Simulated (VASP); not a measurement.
# Molecular dynamics, with input and output: C₂H₂O₃ (part 1 of 6)

C₂H₂O₃ (disordered cell, 21 atoms in the cell), computed with Kohn-Sham DFT of a periodic cell, PBEsol, VASP PAW PBE potentials, recommended, no spin polarisation (VASP 6.6.1).

It belongs to a series of runs on one base structure; here: dynamics from the start.

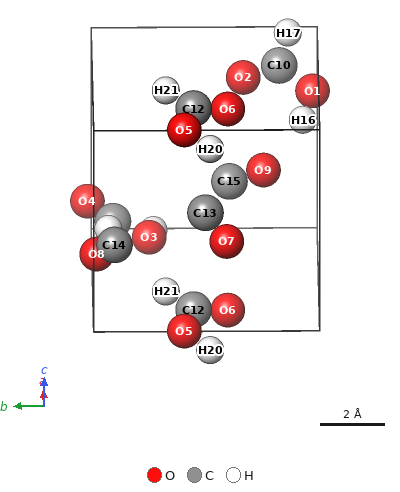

**Figure 1.** The starting structure (spheres-only view of the cell of the calculation, seen at an oblique angle; atoms are numbered from 1 in the order of the input).

## INCAR
```
SYSTEM = H2C2O3
PREC = Accurate ; ENCUT = 520
EDIFF = 1E-5 ; ISMEAR = -1
SIGMA = 0.02 ; LREAL = Auto
LASPH = .TRUE. ; NELM = 100
ALGO = Fast ; ISIF = 2
LWAVE = .FALSE. ; LCHARG = .FALSE.
GGA = PS ; IBRION = 0
NSW = 40 ; POTIM = 0.5
TEBEG = 1500.0 ; TEEND = 1500.0
ISYM = 0 ; NELMIN = 4
RANDOM_SEED = 886957 0 0 ; MDALGO = 3
LANGEVIN_GAMMA = 20 20 20
```

## KPOINTS
```
Automatic mesh
0
G
  1 1 1
  0 0 0
```

## POSCAR
```
H2C2O3
1.0
    7.1334920000      0.0000000000      0.0000000000
    0.0000000000      7.1334920000      0.0000000000
    0.0000000000      0.0000000000      7.1334920000
O C H
9 6 6
Direct
    0.8299946200      0.0221362700      0.7681060300
    0.8312016300      0.3289223400      0.8357766100
    0.6667328700      0.7470153700      0.1278370700
    0.7704571800      1.0189349000      0.2558610200
   -0.0004696300      0.5985052700      0.0026706500
    0.2481230100      0.4038148500     -0.0217061300
    0.0221805100      0.4107549600      0.4355696700
    1.1892553000      0.9843504900      0.2904430500
    0.5271017300      0.2426753000      0.5307748700
    0.8836024200      0.1689743700      0.8676201100
    0.6464507500      0.9072612800      0.2187718500
    0.1816022300      0.5555492700      0.0156406600
    0.1001549500      0.5041146600      0.5388162500
    1.0879390100      0.9068628700      0.3873576600
    0.5164710000      0.3933319700      0.4805282600
    0.7464000100      0.0662993100      0.6672692800
    0.9815467300      0.1302625400      0.9809689600
    0.8017766600      0.7265880800      0.0944271300
    0.4967608400      0.9290856900      0.2576387700
   -0.0686028900      0.4850463800     -0.0577698000
    0.2655254800      0.6778334200      0.0634809000
```

Hardware: 1 thread of AMD EPYC (Zen 3), 360 GiB of memory available, shared host.

Run as:
```bash
cat potpaw_PBE.64/O/POTCAR potpaw_PBE.64/C/POTCAR potpaw_PBE.64/H/POTCAR > POTCAR
mpirun -np 1 vasp_gam > vasp.out
```

## OSZICAR
```
N       E                     dE             d eps       ncg     rms          rms(c)
DAV:   1     0.801297626651E+03    0.80130E+03   -0.45222E+04   106   0.143E+03
DAV:   2    -0.589458648759E+02   -0.86024E+03   -0.84675E+03   148   0.344E+02
DAV:   3    -0.144912625363E+03   -0.85967E+02   -0.85349E+02   132   0.123E+02
DAV:   4    -0.146634009189E+03   -0.17214E+01   -0.17157E+01   119   0.194E+01
DAV:   5    -0.146673910276E+03   -0.39901E-01   -0.39867E-01   132   0.275E+00    0.207E+01
RMM:   6    -0.139160820245E+03    0.75131E+01   -0.21661E+01   106   0.190E+01    0.981E+00
RMM:   7    -0.138371846249E+03    0.78897E+00   -0.37664E+00   106   0.712E+00    0.527E+00
RMM:   8    -0.138209516181E+03    0.16233E+00   -0.10937E+00   108   0.398E+00    0.183E+00
RMM:   9    -0.138217512430E+03   -0.79962E-02   -0.21382E-01   107   0.190E+00    0.556E-01
RMM:  10    -0.138219361231E+03   -0.18488E-02   -0.44305E-02   108   0.869E-01    0.157E-01
RMM:  11    -0.138221020864E+03   -0.16596E-02   -0.10362E-02   114   0.385E-01    0.997E-02
RMM:  12    -0.138221908062E+03   -0.88720E-03   -0.22129E-03   109   0.201E-01    0.512E-02
RMM:  13    -0.138222139055E+03   -0.23099E-03   -0.63240E-04   107   0.109E-01    0.210E-02
RMM:  14    -0.138222159480E+03   -0.20425E-04   -0.25875E-04   106   0.601E-02    0.146E-02
RMM:  15    -0.138222157549E+03    0.19313E-05   -0.57954E-05    91   0.310E-02
      1 T=  1478. E= -.13421033E+03 F= -.13822216E+03 E0= -.13822216E+03  EK= 0.40118E+01 SP= 0.00E+00 SK= 0.00E+00
       N       E                     dE             d eps       ncg     rms          rms(c)
DAV:   1    -0.138164015586E+03    0.58144E-01   -0.55522E+00   116   0.120E+01    0.700E-01
RMM:   2    -0.138169109554E+03   -0.50940E-02   -0.11179E-01   106   0.167E+00    0.413E-01
RMM:   3    -0.138168542767E+03    0.56679E-03   -0.20665E-02   109   0.630E-01    0.172E-01
RMM:   4    -0.138168657301E+03   -0.11453E-03   -0.40181E-03   111   0.269E-01    0.795E-02
RMM:   5    -0.138168638432E+03    0.18869E-04   -0.55577E-04   109   0.109E-01    0.330E-02
RMM:   6    -0.138168643272E+03   -0.48401E-05   -0.17438E-04   105   0.581E-02    0.929E-03
RMM:   7    -0.138168646579E+03   -0.33072E-05   -0.40018E-05    76   0.249E-02
      2 T=  1425. E= -.13430076E+03 F= -.13816865E+03 E0= -.13816865E+03  EK= 0.38679E+01 SP= 0.00E+00 SK= 0.00E+00
       N       E                     dE             d eps       ncg     rms          rms(c)
DAV:   1    -0.138008088892E+03    0.16055E+00   -0.25310E-01   116   0.354E+00    0.221E-01
RMM:   2    -0.138011087807E+03   -0.29989E-02   -0.33953E-02   106   0.946E-01    0.122E-01
RMM:   3    -0.138011180982E+03   -0.93175E-04   -0.25492E-03   108   0.264E-01    0.830E-02
RMM:   4    -0.138011181075E+03   -0.93054E-07   -0.62483E-04   108   0.111E-01    0.293E-02
RMM:   5    -0.138011187866E+03   -0.67909E-05   -0.10495E-04   103   0.455E-02    0.122E-02
RMM:   6    -0.138011189614E+03   -0.17475E-05   -0.26149E-05    74   0.217E-02
      3 T=  1379. E= -.13426684E+03 F= -.13801119E+03 E0= -.13801119E+03  EK= 0.37443E+01 SP= 0.00E+00 SK= 0.00E+00
       N       E                     dE             d eps       ncg     rms          rms(c)
DAV:   1    -0.137790719050E+03    0.22047E+00   -0.14747E-01   116   0.317E+00    0.192E-01
RMM:   2    -0.137793531923E+03   -0.28129E-02   -0.31119E-02   106   0.886E-01    0.943E-02
RMM:   3    -0.137793624373E+03   -0.92450E-04   -0.19922E-03   107   0.247E-01    0.781E-02
RMM:   4    -0.137793608574E+03    0.15799E-04   -0.35964E-04   106   0.946E-02    0.438E-02
RMM:   5    -0.137793609223E+03   -0.64906E-06   -0.91545E-05   103   0.456E-02
      4 T=  1305. E= -.13425165E+03 F= -.13779361E+03 E0= -.13779361E+03  EK= 0.35420E+01 SP= 0.00E+00 SK= 0.00E+00
       N       E                     dE             d eps       ncg     rms          rms(c)
DAV:   1    -0.137531381683E+03    0.26223E+00   -0.10017E-01   116   0.287E+00    0.159E-01
RMM:   2    -0.137533700307E+03   -0.23186E-02   -0.25112E-02   106   0.819E-01    0.819E-02
RMM:   3    -0.137533787857E+03   -0.87550E-04   -0.16135E-03   107   0.223E-01    0.665E-02
RMM:   4    -0.137533794165E+03   -0.63082E-05   -0.34705E-04   109   0.898E-02    0.334E-02
RMM:   5    -0.137533797841E+03   -0.36761E-05   -0.60728E-05    94   0.379E-02
      5 T=  1185. E= -.13431824E+03 F= -.13753380E+03 E0= -.13753380E+03  EK= 0.32156E+01 SP= 0.00E+00 SK= 0.00E+00
       N       E                     dE             d eps       ncg     rms          rms(c)
DAV:   1    -0.137263810243E+03    0.26998E+00   -0.13448E-01   116   0.287E+00    0.159E-01
RMM:   2    -0.137266267459E+03   -0.24572E-02   -0.26516E-02   106   0.819E-01    0.972E-02
RMM:   3    -0.137266318560E+03   -0.51101E-04   -0.18461E-03   109   0.226E-01    0.763E-02
RMM:   4    -0.137266290142E+03    0.28418E-04   -0.40163E-04   106   0.947E-02    0.373E-02
RMM:   5    -0.137266290683E+03   -0.54106E-06   -0.94453E-05   105   0.427E-02
      6 T=  1110. E= -.13425377E+03 F= -.13726629E+03 E0= -.13726629E+03  EK= 0.30125E+01 SP= 0.00E+00 SK= 0.00E+00
       N       E                     dE             d eps       ncg     rms          rms(c)
DAV:   1    -0.136990441339E+03    0.27585E+00   -0.10170E-01   116   0.264E+00    0.150E-01
RMM:   2    -0.136992388787E+03   -0.19474E-02   -0.20980E-02   106   0.723E-01    0.768E-02
RMM:   3    -0.136992454266E+03   -0.65479E-04   -0.13896E-03   107   0.200E-01    0.639E-02
RMM:   4    -0.136992452434E+03    0.18314E-05   -0.32234E-04   111   0.781E-02    0.391E-02
RMM:   5    -0.136992449665E+03    0.27697E-05   -0.63709E-05    91   0.359E-02
      7 T=  1082. E= -.13405576E+03 F= -.13699245E+03 E0= -.13699245E+03  EK= 0.29367E+01 SP= 0.00E+00 SK= 0.00E+00
       N       E                     dE             d eps       ncg     rms          rms(c)
DAV:   1    -0.136753579610E+03    0.23887E+00   -0.19345E-01   116   0.307E+00    0.173E-01
RMM:   2    -0.136755812329E+03   -0.22327E-02   -0.25120E-02   106   0.787E-01    0.918E-02
RMM:   3    -0.136755888488E+03   -0.76159E-04   -0.20334E-03   109   0.230E-01    0.673E-02
RMM:   4    -0.136755861130E+03    0.27358E-04   -0.47153E-04   107   0.979E-02    0.258E-02
RMM:   5    -0.136755865053E+03   -0.39230E-05   -0.85392E-05   101   0.413E-02
      8 T=  1049. E= -.13390869E+03 F= -.13675587E+03 E0= -.13675587E+03  EK= 0.28472E+01 SP= 0.00E+00 SK= 0.00E+00
       N       E                     dE             d eps       ncg     rms          rms(c)
DAV:   1    -0.136540379797E+03    0.21548E+00   -0.92473E-02   116   0.244E+00    0.131E-01
RMM:   2    -0.136542147829E+03   -0.17680E-02   -0.19000E-02   106   0.686E-01    0.693E-02
RMM:   3    -0.136542215317E+03   -0.67489E-04   -0.13460E-03   107   0.192E-01    0.529E-02
RMM:   4    -0.136542224450E+03   -0.91325E-05   -0.35512E-04   109   0.794E-02    0.246E-02
RMM:   5    -0.136542226586E+03   -0.21359E-05   -0.55338E-05    86   0.327E-02
      9 T=   926. E= -.13402927E+03 F= -.13654223E+03 E0= -.13654223E+03  EK= 0.25130E+01 SP= 0.00E+00 SK= 0.00E+00
       N       E                     dE             d eps       ncg     rms          rms(c)
DAV:   1    -0.136355001476E+03    0.18722E+00   -0.11931E-01   116   0.250E+00    0.132E-01
RMM:   2    -0.136356771475E+03   -0.17700E-02   -0.18775E-02   106   0.690E-01    0.688E-02
RMM:   3    -0.136356862845E+03   -0.91369E-04   -0.14575E-03   108   0.199E-01    0.555E-02
RMM:   4    -0.136356858450E+03    0.43948E-05   -0.28993E-04   108   0.795E-02    0.250E-02
RMM:   5    -0.136356861279E+03   -0.28294E-05   -0.64657E-05    93   0.358E-02
     10 T=   825. E= -.13411812E+03 F= -.13635686E+03 E0= -.13635686E+03  EK= 0.22387E+01 SP= 0.00E+00 SK= 0.00E+00
       N       E                     dE             d eps       ncg     rms          rms(c)
DAV:   1    -0.136227631419E+03    0.12923E+00   -0.24541E-01   116   0.316E+00    0.153E-01
RMM:   2    -0.136229632767E+03   -0.20013E-02   -0.21897E-02   106   0.737E-01    0.912E-02
RMM:   3    -0.136229700345E+03   -0.67577E-04   -0.15616E-03   107   0.216E-01    0.739E-02
RMM:   4    -0.136229669700E+03    0.30644E-04   -0.35427E-04   107   0.926E-02    0.292E-02
RMM:   5    -0.136229671739E+03   -0.20387E-05   -0.72977E-05   100   0.397E-02
     11 T=   809. E= -.13403268E+03 F= -.13622967E+03 E0= -.13622967E+03  EK= 0.21970E+01 SP= 0.00E+00 SK= 0.00E+00
       N       E                     dE             d eps       ncg     rms          rms(c)
DAV:   1    -0.136125688141E+03    0.10398E+00   -0.12971E-01   116   0.256E+00    0.137E-01
RMM:   2    -0.136127305554E+03   -0.16174E-02   -0.17466E-02   106   0.660E-01    0.754E-02
RMM:   3    -0.136127377422E+03   -0.71868E-04   -0.14167E-03   108   0.196E-01    0.609E-02
RMM:   4    -0.136127366611E+03    0.10811E-04   -0.28198E-04   107   0.779E-02    0.300E-02
RMM:   5    -0.136127366687E+03   -0.76546E-07   -0.63950E-05    96   0.371E-02
     12 T=   796. E= -.13396712E+03 F= -.13612737E+03 E0= -.13612737E+03  EK= 0.21602E+01 SP= 0.00E+00 SK= 0.00E+00
       N       E                     dE             d eps       ncg     rms          rms(c)
DAV:   1    -0.136066324749E+03    0.61042E-01   -0.14702E-01   116   0.269E+00    0.141E-01
RMM:   2    -0.136068126854E+03   -0.18021E-02   -0.19474E-02   106   0.693E-01    0.760E-02
RMM:   3    -0.136068198071E+03   -0.71218E-04   -0.14685E-03   108   0.203E-01    0.656E-02
RMM:   4    -0.136068169389E+03    0.28682E-04   -0.26702E-04   108   0.786E-02    0.366E-02
RMM:   5    -0.136068163178E+03    0.62113E-05   -0.75250E-05   100   0.405E-02
     13 T=   800. E= -.13389588E+03 F= -.13606816E+03 E0= -.13606816E+03  EK= 0.21723E+01 SP= 0.00E+00 SK= 0.00E+00
       N       E                     dE             d eps       ncg     rms          rms(c)
DAV:   1    -0.136056372154E+03    0.11797E-01   -0.13893E-01   116   0.273E+00    0.133E-01
RMM:   2    -0.136058221232E+03   -0.18491E-02   -0.19766E-02   106   0.700E-01    0.756E-02
RMM:   3    -0.136058301020E+03   -0.79788E-04   -0.13940E-03   107   0.204E-01    0.634E-02
RMM:   4    -0.136058287437E+03    0.13582E-04   -0.29556E-04   108   0.813E-02    0.358E-02
RMM:   5    -0.136058284142E+03    0.32958E-05   -0.61204E-05    94   0.377E-02
     14 T=   822. E= -.13382819E+03 F= -.13605828E+03 E0= -.13605828E+03  EK= 0.22301E+01 SP= 0.00E+00 SK= 0.00E+00
       N       E                     dE             d eps       ncg     rms          rms(c)
DAV:   1    -0.136078419646E+03   -0.20132E-01   -0.14071E-01   106   0.269E+00    0.146E-01
RMM:   2    -0.136080433011E+03   -0.20134E-02   -0.21613E-02   106   0.742E-01    0.741E-02
RMM:   3    -0.136080510676E+03   -0.77665E-04   -0.16536E-03   107   0.212E-01    0.544E-02
RMM:   4    -0.136080515196E+03   -0.45209E-05   -0.43568E-04   114   0.875E-02    0.287E-02
RMM:   5    -0.136080512672E+03    0.25247E-05   -0.63288E-05    92   0.356E-02
     15 T=   835. E= -.13381381E+03 F= -.13608051E+03 E0= -.13608051E+03  EK= 0.22667E+01 SP= 0.00E+00 SK= 0.00E+00
       N       E                     dE             d eps       ncg     rms          rms(c)
DAV:   1    -0.136132712660E+03   -0.52197E-01   -0.16419E-01   132   0.297E+00    0.138E-01
RMM:   2    -0.136135046136E+03   -0.23335E-02   -0.25296E-02   106   0.787E-01    0.925E-02
RMM:   3    -0.136135102523E+03   -0.56387E-04   -0.17295E-03   107   0.223E-01    0.776E-02
RMM:   4    -0.136135056854E+03    0.45670E-04   -0.34117E-04   110   0.873E-02    0.449E-02
RMM:   5    -0.136135044090E+03    0.12764E-04   -0.10644E-04   102   0.473E-02    0.127E-02
RMM:   6    -0.136135045490E+03   -0.14009E-05   -0.23399E-05    67   0.221E-02
     16 T=   859. E= -.13380270E+03 F= -.13613505E+03 E0= -.13613505E+03  EK= 0.23323E+01 SP= 0.00E+00 SK= 0.00E+00
       N       E                     dE             d eps       ncg     rms          rms(c)
DAV:   1    -0.136214947683E+03   -0.79904E-01   -0.13544E-01   106   0.280E+00    0.158E-01
RMM:   2    -0.136217121192E+03   -0.21735E-02   -0.24644E-02   106   0.788E-01    0.764E-02
RMM:   3    -0.136217205693E+03   -0.84500E-04   -0.16824E-03   106   0.221E-01    0.563E-02
RMM:   4    -0.136217212212E+03   -0.65194E-05   -0.40092E-04   113   0.878E-02    0.312E-02
RMM:   5    -0.136217212932E+03   -0.72056E-06   -0.73973E-05    99   0.378E-02
     17 T=   888. E= -.13380578E+03 F= -.13621721E+03 E0= -.13621721E+03  EK= 0.24114E+01 SP= 0.00E+00 SK= 0.00E+00
       N       E                     dE             d eps       ncg     rms          rms(c)
DAV:   1    -0.136325807613E+03   -0.10860E+00   -0.14037E-01   111   0.281E+00    0.161E-01
RMM:   2    -0.136327852299E+03   -0.20447E-02   -0.22667E-02   106   0.756E-01    0.772E-02
RMM:   3    -0.136327939149E+03   -0.86850E-04   -0.15785E-03   107   0.215E-01    0.603E-02
RMM:   4    -0.136327935734E+03    0.34144E-05   -0.29900E-04   109   0.818E-02    0.330E-02
RMM:   5    -0.136327936866E+03   -0.11322E-05   -0.69505E-05    95   0.386E-02
     18 T=   935. E= -.13378892E+03 F= -.13632794E+03 E0= -.13632794E+03  EK= 0.25390E+01 SP= 0.00E+00 SK= 0.00E+00
       N       E                     dE             d eps       ncg     rms          rms(c)
DAV:   1    -0.136458434904E+03   -0.13050E+00   -0.99688E-02   106   0.271E+00    0.164E-01
RMM:   2    -0.136460639681E+03   -0.22048E-02   -0.23816E-02   106   0.773E-01    0.774E-02
RMM:   3    -0.136460727345E+03   -0.87664E-04   -0.17418E-03   107   0.219E-01    0.642E-02
RMM:   4    -0.136460736702E+03   -0.93573E-05   -0.40704E-04   115   0.854E-02    0.455E-02
RMM:   5    -0.136460724787E+03    0.11916E-04   -0.70120E-05   101   0.393E-02    0.130E-02
RMM:   6    -0.136460725764E+03   -0.97741E-06   -0.22148E-05    68   0.207E-02
     19 T=  1001. E= -.13374225E+03 F= -.13646073E+03 E0= -.13646073E+03  EK= 0.27185E+01 SP= 0.00E+00 SK= 0.00E+00
       N       E                     dE             d eps       ncg     rms          rms(c)
DAV:   1    -0.136604228988E+03   -0.14350E+00   -0.12676E-01   116   0.281E+00    0.175E-01
RMM:   2    -0.136606559689E+03   -0.23307E-02   -0.25390E-02   106   0.814E-01    0.840E-02
RMM:   3    -0.136606643469E+03   -0.83781E-04   -0.17210E-03   107   0.226E-01    0.686E-02
RMM:   4    -0.136606640045E+03    0.34248E-05   -0.35367E-04   109   0.887E-02    0.359E-02
RMM:   5    -0.136606640446E+03   -0.40097E-06   -0.72786E-05    99   0.394E-02
     20 T=  1055. E= -.13374269E+03 F= -.13660664E+03 E0= -.13660664E+03  EK= 0.28640E+01 SP= 0.00E+00 SK= 0.00E+00
       N       E                     dE             d eps       ncg     rms          rms(c)
DAV:   1    -0.136757679919E+03   -0.15104E+00   -0.13726E-01   116   0.292E+00    0.176E-01
RMM:   2    -0.136760191622E+03   -0.25117E-02   -0.27098E-02   106   0.830E-01    0.934E-02
RMM:   3    -0.136760277416E+03   -0.85794E-04   -0.18986E-03   106   0.233E-01    0.765E-02
RMM:   4    -0.136760278295E+03   -0.87962E-06   -0.44234E-04   111   0.950E-02    0.396E-02
RMM:   5    -0.136760277056E+03    0.12399E-05   -0.78075E-05    98   0.408E-02
     21 T=  1126. E= -.13370440E+03 F= -.13676028E+03 E0= -.13676028E+03  EK= 0.30559E+01 SP= 0.00E+00 SK= 0.00E+00
       N       E                     dE             d eps       ncg     rms          rms(c)
DAV:   1    -0.136921956694E+03   -0.16168E+00   -0.17094E-01   116   0.318E+00    0.177E-01
RMM:   2    -0.136924865598E+03   -0.29089E-02   -0.31565E-02   106   0.892E-01    0.978E-02
RMM:   3    -0.136925005205E+03   -0.13961E-03   -0.24874E-03   110   0.255E-01    0.741E-02
RMM:   4    -0.136924992757E+03    0.12447E-04   -0.42456E-04   106   0.986E-02    0.357E-02
```

Cost: the PBEsol dynamics run behind this (21 atoms in its input) needed 15 min on one MPI rank of AMD EPYC 7R43 (Zen 3). The machine was shared with other jobs.
